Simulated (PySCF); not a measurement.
# IrCl5: structure of the quintet

Where does quintet IrCl5 go from a trigonal bipyramidal start, is the end point a minimum, and what are its modes, charges and moments?

Program: PySCF 2.14.0. Level of theory: PBE, basis Ir def2-SVP with ECP60, Cl def2-SVP, scalar-relativistic core potentials, no spin–orbit coupling, density fitting. These are calculated values, not measurements.

## 1. Where the work starts

6 atoms, charge 0, spin multiplicity 5.

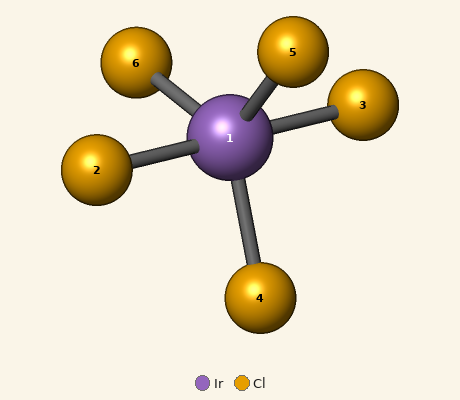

Start geometry, drawn with iridium purple, chlorine amber; atoms are numbered from 1 in the order of the file.

```xyz
6
charge 0 multiplicity 5
Ir    0.0000    0.0000    0.0000
Cl    0.0000    0.0000    2.2100
Cl    0.0000    0.0000   -2.2100
Cl    2.2100    0.0000    0.0000
Cl   -1.1050    1.9139    0.0000
Cl   -1.1050   -1.9139    0.0000
```

## 2. Relaxing the quintet from the trigonal bipyramidal start

One driver script runs all steps and calls PySCF; scf.py shows how it sets up the SCF of each step. The optimiser is the driver's own. Before each start the driver seeks the lowest SCF state from one or more starting densities and follows internal instabilities, so scf.py alone need not reach the same state.

The program finds D3h symmetry in the start, which this walk keeps.

scf.py

```python
from pyscf import gto, scf, dft
mol = gto.M(atom='''
Ir     0.000000    -0.000000    -0.000000
Cl     0.000000     0.000000     2.210000
Cl    -0.000000    -0.000000    -2.210000
Cl     2.209991     0.000008    -0.000000
Cl    -1.105002     1.913904    -0.000000
Cl    -1.104988    -1.913912     0.000000''',
    basis={'Ir': 'def2-SVP', 'Cl': 'def2-SVP'},
    ecp={'Ir': 'def2-SVP'},
    charge=0, spin=4)
mf = dft.UKS(mol, xc='PBE')
mf.grids.atom_grid = (50, 194)
aux = {'Ir': 'def2-universal-JKFIT', 'Cl': 'def2-universal-JKFIT'}
mf = mf.density_fit(auxbasis=aux)
mf.kernel()
```

Steps of the walk:

```
step   energy (Eh)  change (kJ/mol)  largest symmetric gradient (Eh/bohr)
   0  -2403.779232             0.00                               0.04697
   1  -2403.797056           -46.80                               0.01426
   2  -2403.799172           -52.35                               0.00354
   3  -2403.799305           -52.70                               0.00048
   4  -2403.799307           -52.71                               0.00019
```

The walk needed 20 s of wall time on 8 threads, shared host.

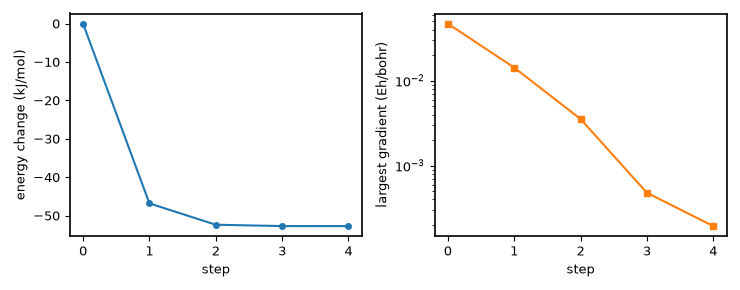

How energy and gradient fall.

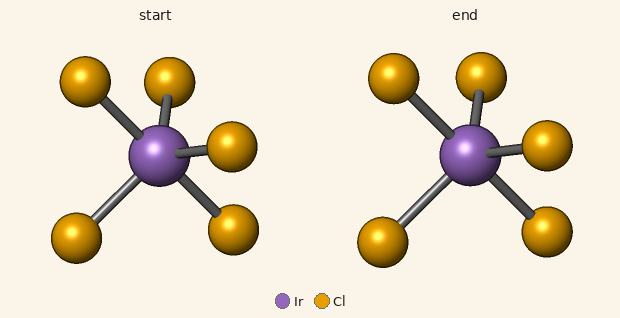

Start and end of the relaxation.

It settles in D3h symmetry, 52.7 kJ/mol below the start, after 4 steps: Ir–Cl 2.288 Å (×2), Ir–Cl 2.337 Å (×3); Cl–Ir–Cl 90.0° (×6), Cl–Ir–Cl 120.0° (×3), Cl–Ir–Cl 180.0°.

## 3. Hessian and properties

On the finer grid the gradient is checked again; gradients at displacements of ±0.01 bohr then give force constants and infrared intensities.

scf.py, as its differences from that of step 2:

```diff
@@ -3,6 +3,6 @@
-Ir     0.000000    -0.000000    -0.000000
-Cl     0.000000     0.000000     2.210000
-Cl    -0.000000    -0.000000    -2.210000
-Cl     2.209991     0.000008    -0.000000
-Cl    -1.105002     1.913904    -0.000000
-Cl    -1.104988    -1.913912     0.000000''',
+Ir    -0.000000    -0.000000    -0.000000
+Cl     0.000000     0.000000     2.287583
+Cl    -0.000000    -0.000000    -2.287583
+Cl     2.336967     0.000009    -0.000000
+Cl    -1.168491     2.023868    -0.000000
+Cl    -1.168476    -2.023877     0.000000''',
@@ -13 +13 @@
-mf.grids.atom_grid = (50, 194)
+mf.grids.atom_grid = (75, 302)
```

This SCF starts from the last density.

Log of the central SCF (cycles and frontier levels):

```text
init E= -2403.79926939065
[... the frontier-level lines of each cycle are left out ...]
cycle= 1 E= -2403.79926935638  delta_E= 3.43e-08  |g|= 0.000213  |ddm|= 0.000417
cycle= 2 E= -2403.79926831238  delta_E= 1.04e-06  |g|= 0.00118  |ddm|= 0.00228
cycle= 3 E= -2403.79926939119  delta_E= -1.08e-06  |g|= 2.68e-05  |ddm|= 0.00192
cycle= 4 E= -2403.79926939182  delta_E= -6.27e-10  |g|= 5.24e-07  |ddm|= 6.06e-05
cycle= 5 E= -2403.79926939182  delta_E= -9.09e-13  |g|= 3.98e-07  |ddm|= 1.38e-06
Extra cycle  E= -2403.79926939182  delta_E= 4.55e-12  |g|= 2.12e-06  |ddm|= 3.82e-06
converged SCF energy = -2403.79926939182  <S^2> = 6.0052377  2S+1 = 5.0020946
```

The whole step took 86 s.

Geometry: D3h; Ir–Cl 2.288 Å (×2), Ir–Cl 2.337 Å (×3); Cl–Ir–Cl 90.0° (×6), Cl–Ir–Cl 120.0° (×3), Cl–Ir–Cl 180.0°.

Harmonic modes (main isotopes):

```csv
symmetry,ω (cm⁻¹),IR (km/mol),μ (u)
e',41i,1.6,37.36
e',118,5.9,43.63
a2'',151,12.0,43.72
e'',164,0.0,34.97
a1',298,0.0,34.97
e',304,72.6,40.04
a1',354,0.0,34.97
a2'',358,50.7,43.12
```

With 2 modes imaginary (up to 41i cm⁻¹) this point is a saddle.

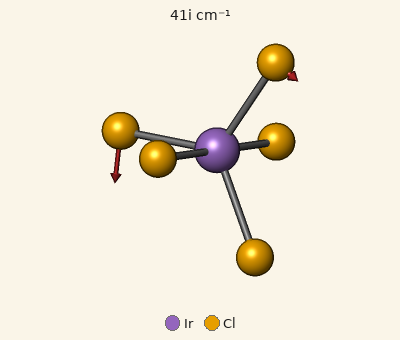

The imaginary mode, as arrows.

Properties at this point:

```yaml
Dipole_moment: 0.00 D
Highest_occupied_level: -6.80 eV
Lowest_empty_level: -6.84 eV
Rotational_constants: 0.02942, 0.02584, 0.02584 cm⁻¹
Zero-point_energy_real_modes: 14.0 kJ/mol
Principal_polarisabilities: 110.8, 110.8, 127.6 bohr³
Atomisation_energy_without_zero-point_energy: 1444 kJ/mol
Principal_traceless_quadrupole_moments_about_the_centre_of_mass: -1.10, -1.10, 2.20 D Å
Spin_squared_⟨S²⟩: 6.005
```

Populations by atom (charges in e):

```csv
atom,Mulliken,Löwdin,polar tensor,spin (Mulliken),Mayer order to Ir1
Ir1,0.42,-0.75,1.79,1.91,–
"Cl2,3",-0.03,0.19,-0.32,0.33,1.02
"Cl4,5,6",-0.12,0.12,-0.38,0.48,0.98
```

Mulliken populations on Ir1 (outside its core potential): s 2.65, p 6.54, d 7.35, f 0.04.

## 4. Following the imaginary mode

The atoms are moved a little along the softest imaginary mode and relaxed again.

The program finds Cs symmetry in the start, which this walk keeps. The walk stops when the largest gradient is under 0.0003 Eh/bohr and the energy has settled too.

scf.py, as its differences from that of step 3:

```diff
@@ -3,6 +3,6 @@
-Ir    -0.000000    -0.000000    -0.000000
-Cl     0.000000     0.000000     2.287583
-Cl    -0.000000    -0.000000    -2.287583
-Cl     2.336967     0.000009    -0.000000
-Cl    -1.168491     2.023868    -0.000000
-Cl    -1.168476    -2.023877     0.000000''',
+Ir     0.004250    -0.039884     0.000000
+Cl     0.007370    -0.069170     2.287583
+Cl     0.007370    -0.069170    -2.287583
+Cl     2.338143     0.250006    -0.000000
+Cl    -1.075140     2.066040    -0.000000
+Cl    -1.301195    -1.957619     0.000000''',
@@ -13 +13 @@
-mf.grids.atom_grid = (75, 302)
+mf.grids.atom_grid = (50, 194)
```

Steps of the walk:

```
step   energy (Eh)  change (kJ/mol)  largest symmetric gradient (Eh/bohr)
   0  -2403.799681             0.00                               0.00471
   1  -2403.799844            -0.43                               0.00251
   2  -2403.800300            -1.63                               0.00420
   3  -2403.801326            -4.32                               0.01274
   4  -2403.801735            -5.39                               0.02861
   5  -2403.802998            -8.71                               0.01723
   6  -2403.804223           -11.93                               0.00560
   7  -2403.804431           -12.47                               0.00154
   8  -2403.804486           -12.62                               0.00149
   9  -2403.804499           -12.65                               0.00065
  10  -2403.804501           -12.66                               0.00026
```

The walk took 60 s.

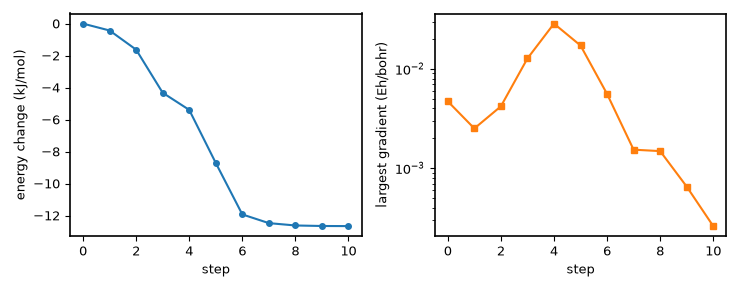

How energy and gradient fall.

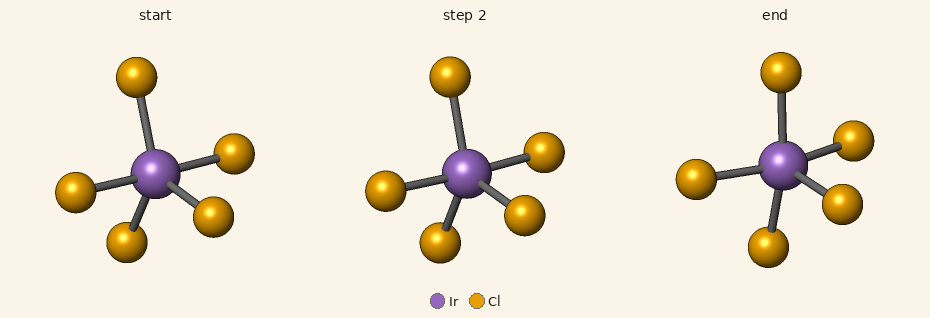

Start and end of the relaxation, with a step between.

End point (C4v, 10 steps, 12.7 kJ/mol gained): Ir–Cl 2.296 Å (×4), Ir–Cl 2.405 Å; Cl–Ir–Cl 88.8° (×4), Cl–Ir–Cl 98.5° (×4), Cl–Ir–Cl 162.8°, Cl–Ir–Cl 163.3°.

## 5. Hessian and properties

As before: finer grid, then central differences.

scf.py, as its differences from that of step 4:

```diff
@@ -3,6 +3,6 @@
-Ir     0.004250    -0.039884     0.000000
-Cl     0.007370    -0.069170     2.287583
-Cl     0.007370    -0.069170    -2.287583
-Cl     2.338143     0.250006    -0.000000
-Cl    -1.075140     2.066040    -0.000000
-Cl    -1.301195    -1.957619     0.000000''',
+Ir     0.049784    -0.086470     0.000000
+Cl     0.218904    -0.380213     2.271203
+Cl     0.218904    -0.380213    -2.271203
+Cl     2.187194     0.753011    -0.000000
+Cl    -1.150614     1.998495    -0.000000
+Cl    -1.749386    -1.513437     0.000000''',
@@ -13 +13 @@
-mf.grids.atom_grid = (50, 194)
+mf.grids.atom_grid = (75, 302)
```

Log of the central SCF (cycles and frontier levels):

```text
init E= -2403.80439262103
[... the frontier-level lines of each cycle are left out ...]
cycle= 1 E= -2403.80439261714  delta_E= 3.89e-09  |g|= 6.66e-05  |ddm|= 0.00021
cycle= 2 E= -2403.80439252249  delta_E= 9.47e-08  |g|= 0.000329  |ddm|= 0.00103
cycle= 3 E= -2403.80439262105  delta_E= -9.86e-08  |g|= 1.59e-05  |ddm|= 0.000852
cycle= 4 E= -2403.80439262119  delta_E= -1.45e-10  |g|= 1.42e-06  |ddm|= 2.02e-05
cycle= 5 E= -2403.80439262119  delta_E= 1.82e-12  |g|= 6.26e-07  |ddm|= 1.66e-06
Extra cycle  E= -2403.80439262119  delta_E=    0  |g|= 3.15e-06  |ddm|= 6.45e-06
converged SCF energy = -2403.80439262119  <S^2> = 6.0054546  2S+1 = 5.0021814
```

The whole step took 95 s.

Geometry: C4v; Ir–Cl 2.296 Å (×4), Ir–Cl 2.406 Å; Cl–Ir–Cl 88.8° (×4), Cl–Ir–Cl 98.5° (×4), Cl–Ir–Cl 163.0° (×2).

Harmonic modes (main isotopes):

```json
{"symmetry": "b1", "ω (cm⁻¹)": "57", "IR (km/mol)": "0.0", "μ (u)": "34.97", "type": "bend"}
{"symmetry": "e", "ω (cm⁻¹)": "110", "IR (km/mol)": "0.4", "μ (u)": "37.38", "type": "bend"}
{"symmetry": "a1", "ω (cm⁻¹)": "134", "IR (km/mol)": "1.3", "μ (u)": "49.04", "type": "bend"}
{"symmetry": "e", "ω (cm⁻¹)": "168", "IR (km/mol)": "3.3", "μ (u)": "39.98", "type": "bend"}
{"symmetry": "b2", "ω (cm⁻¹)": "191", "IR (km/mol)": "0.0", "μ (u)": "34.97", "type": "bend"}
{"symmetry": "a1", "ω (cm⁻¹)": "279", "IR (km/mol)": "11.5", "μ (u)": "38.87", "type": "stretch"}
{"symmetry": "b1", "ω (cm⁻¹)": "302", "IR (km/mol)": "0.0", "μ (u)": "34.97", "type": "stretch"}
{"symmetry": "e", "ω (cm⁻¹)": "356", "IR (km/mol)": "89.5", "μ (u)": "43.53", "type": "stretch"}
{"symmetry": "a1", "ω (cm⁻¹)": "358", "IR (km/mol)": "1.7", "μ (u)": "35.04", "type": "stretch"}
```

Every mode is real; the point is a minimum.

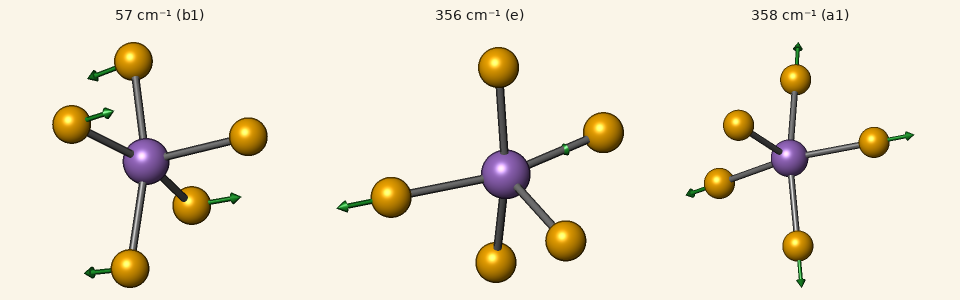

How the atoms move in 3 of the modes.

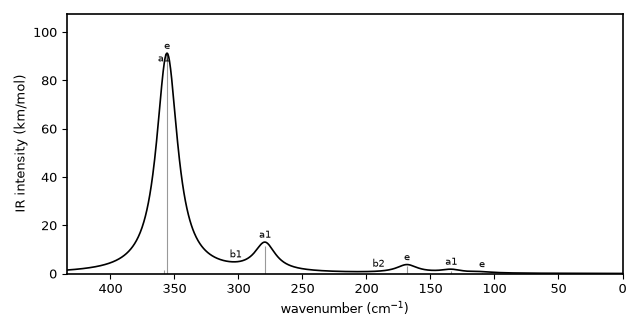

The harmonic infrared spectrum (widths in cm⁻¹). Lines are broadened to a width of 20 cm⁻¹ (Lorentzian).

Properties at this point:

| Item | Value |
| --- | --- |
| Dipole moment | 0.54 D |
| Highest occupied level | -6.63 eV |
| Lowest empty level | -6.82 eV |
| Rotational constants | 0.02929, 0.02929, 0.02336 cm⁻¹ |
| Zero-point energy | 15.5 kJ/mol |
| Principal polarisabilities | 97.5, 125.3, 125.3 bohr³ |
| Atomisation energy without zero-point energy | 1457 kJ/mol |
| Principal traceless quadrupole moments about the centre of mass | -0.67, 0.33, 0.33 D Å |
| Entropy at 298.15 K and 1 bar (electronic part: spin only) | 428.1 J/(mol K) |
| Heat capacity Cp at 298.15 K | 123.0 J/(mol K) |
| Enthalpy at 298.15 K above 0 K | 27.38 kJ/mol |
| Rotational symmetry number | 4 |
| Spin squared ⟨S²⟩ | 6.005 |

Charges (e) and bond orders:

```tsv
atom	Mulliken	Löwdin	polar tensor	spin (Mulliken)	Mayer order to Ir1
Ir1	0.36	-0.77	1.45	1.90	–
Cl2,3,4,6	-0.06	0.16	-0.31	0.35	1.02
Cl5	-0.10	0.12	-0.22	0.70	0.97
```

Mulliken populations on Ir1 (outside its core potential): s 2.68, p 6.54, d 7.38, f 0.05.

## 6. The points found, side by side

| spin | group | bonds | imaginary modes (cm⁻¹) | ΔE (kJ/mol) | with zero-point energy |
| --- | --- | --- | --- | --- | --- |
| quintet | C4v | Ir–Cl 2.296 Å (×4), Ir–Cl 2.406 Å | none | 0.0 | 0.0 |
| quintet | D3h | Ir–Cl 2.288 Å (×2), Ir–Cl 2.337 Å (×3) | 41i, 41i | 13.5 | – |

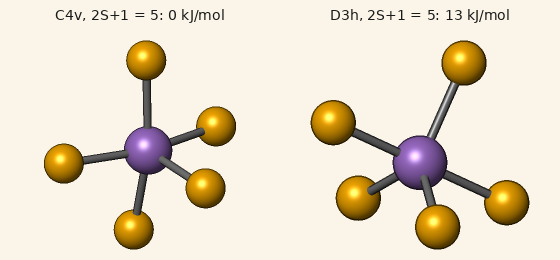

The points, lowest first (iridium purple, chlorine amber).

## 7. Outcome

| quantity | value |
| --- | --- |
| minimum | quintet, C4v |
| geometry | Ir–Cl 2.296 Å (×4), Ir–Cl 2.406 Å; Cl–Ir–Cl 88.8° (×4), Cl–Ir–Cl 98.5° (×4), Cl–Ir–Cl 163.0° (×2) |
| wavenumbers (cm⁻¹) | 57 (b1), 110 (e), 134 (a1), 168 (e), 191 (b2), 279 (a1), 302 (b1), 356 (e), 358 (a1) |
| dipole moment | 0.54 D |
| highest occupied, lowest empty level (either spin) | -6.63, -6.82 eV |
| polar-tensor charge of Ir1 | +1.45 e |
| zero-point energy | 15.5 kJ/mol |
| entropy at 298.15 K | 428.1 J/(mol K) |
| atomisation energy (no zero-point energy) | 1457 kJ/mol |
| ⟨S²⟩ | 6.005 |

What this shows: The trigonal bipyramidal start (D3h) ends in a minimum of C4v symmetry, after a first stop at a second-order saddle point 13.5 kJ/mol higher, from which it was pushed off along an imaginary mode. An empty level of one spin lies below a filled level of the other, which hints that a lower spin is more stable. In the infrared the band at 356 cm⁻¹ (e, stretch) leads. Only this shape and spin were tried, so other structures or states may lie lower. Modes under about 90 cm⁻¹ are uncertain by tens of cm⁻¹. One determinant may miss the lowest occupation of an open d or f shell. A two-component treatment could change these values noticeably.

The search up to here needed 4.9 min of wall time on 8 threads, shared host.
